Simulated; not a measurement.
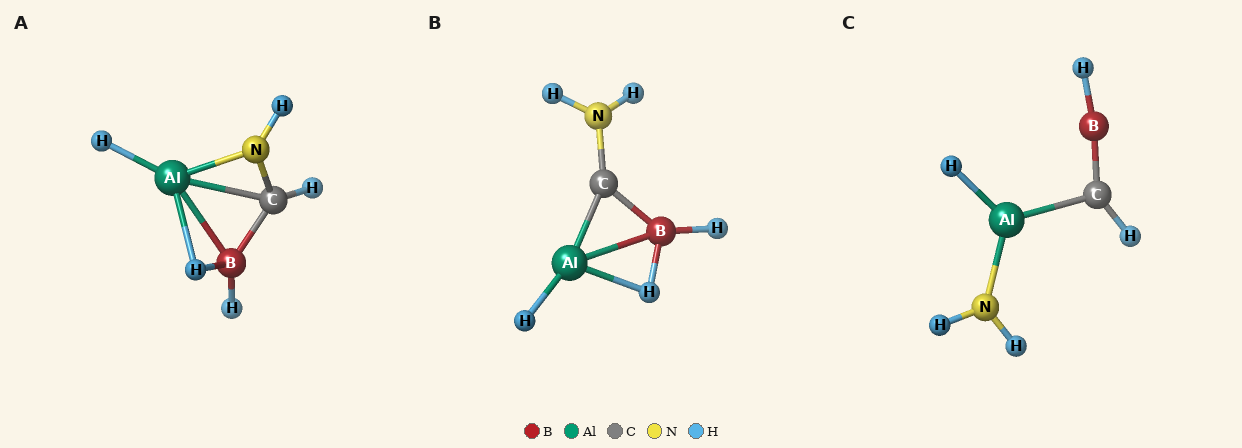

3 stationary structures of one formula. Geometries: PBE0-D4/def2-TZVP. Electronic energies: RHF-CCSD(T) (frozen core)/def2-TZVPP, without zero-point energy. No frequency run is at hand to confirm each as a minimum. Each is one conformer, not always the lowest.

> Rank them by energy, lowest first.

C is lowest; A lies 0.647 eV above it, B lies 1.326 eV above it.

Run times: 3 timed runs behind this (CCSD(T)/def2-TZVPP; inputs of 9 atoms) took 17 to 19 s of wall time each, on 2 threads of AMD EPYC 9R45. The hosts were shared with other jobs. The program was a development build.
